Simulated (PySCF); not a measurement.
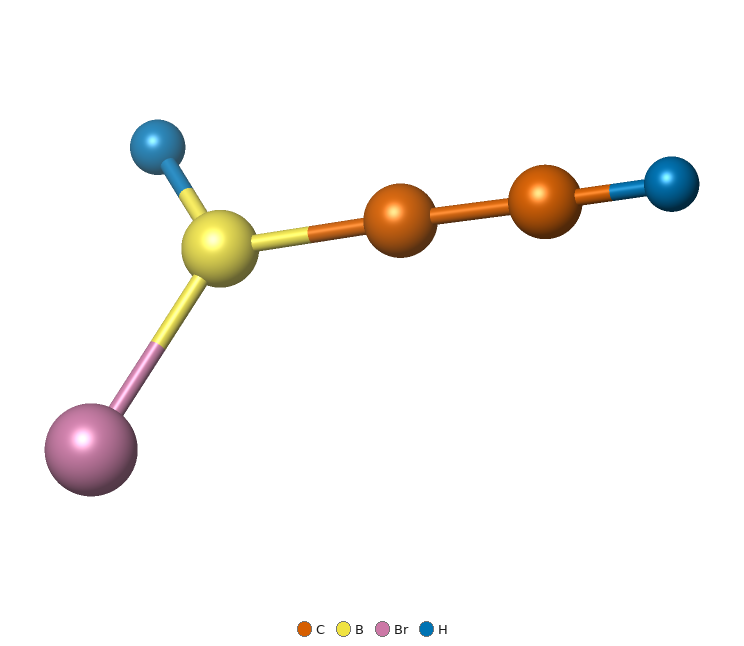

The computed structure is the end point of a GFN2-xTB optimisation. No frequency run is at hand to confirm it as a minimum. Method: CAM-B3LYP/def2-SVPD, gas phase (PySCF 2.14.0). Excitations: vertical, linear response.

What is the brightest of the 8 lowest singlets?

5.37 eV.

What is the dipole moment?

1.37 D.

What is the HOMO–LUMO gap?

8.32 eV.

What is the mean static polarisability?

58.1 bohr³.

The geometry is semi-empirical. Around B, Br such bond lengths and angles can be off by a tenth of an ångström or more and by several degrees, and values that hang on the shape move with them.

Run time: the TDDFT CAM-B3LYP/def2-SVPD run behind this (6 atoms in its input) took 16 s (wall time) on one thread of Arm Neoverse N1, with a peak memory of 0.47 GiB. The host was shared, so the time is rough.
